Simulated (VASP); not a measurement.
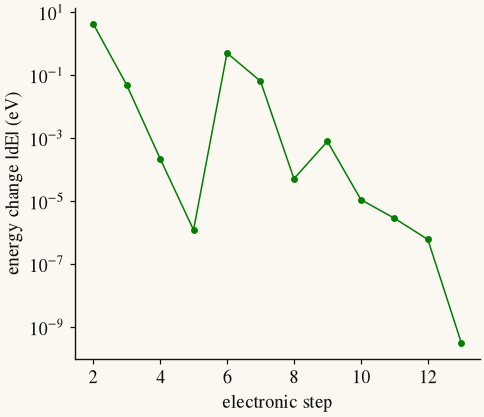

The plot shows the electronic steps of a calculation: energy change |dE|.

LiH (2 atoms in the cell), run with VASP.

INCAR
```
ENCUT = 520.000000
SIGMA = 0.020000
EDIFF = 1.00e-07
PREC = Accurate
IBRION = -1
ISIF = 2
ISMEAR = -1
NBANDS = 9
NELM = 120
NSW = 0
LASPH = .TRUE.
LCHARG = .FALSE.
LWAVE = .FALSE.
LREAL = .FALSE.
METAGGA = SCAN
```

KPOINTS
```
KPOINTS created by Atomic Simulation Environment
0
Gamma
10 10 10
0 0 0
```

POSCAR
```
Li H
 1.0000000000000000
     0.0000000000000000    2.0330397637000002    1.9934559256000000
     2.0330397637000002    0.0000000000000000    1.9934559256000000
     2.0330397637000002    2.0330397637000002    0.0000000000000000
 Li  H
   1   1
Cartesian
  0.0000000000000000  0.0000000000000000  0.0000000000000000
  2.0330397636999997  2.0330397636999997  1.9934559256000000
```

**Did the calculation converge?**

It converged, after 13 steps. The energy change falls unevenly and jumps up by a factor of two or more twice on the way down, most sharply at step 6 (by about 6 orders of magnitude). The jump at step 6 comes where the charge density, held fixed for the first 5 steps, starts to be updated.

Timing: the VASP run behind this (2 atoms in its input) took 37 s of wall time on one MPI rank of Intel Xeon Platinum 8488C. The command was `mpirun -np 1 vasp_std`. The host was shared with other jobs, which can slow a run.
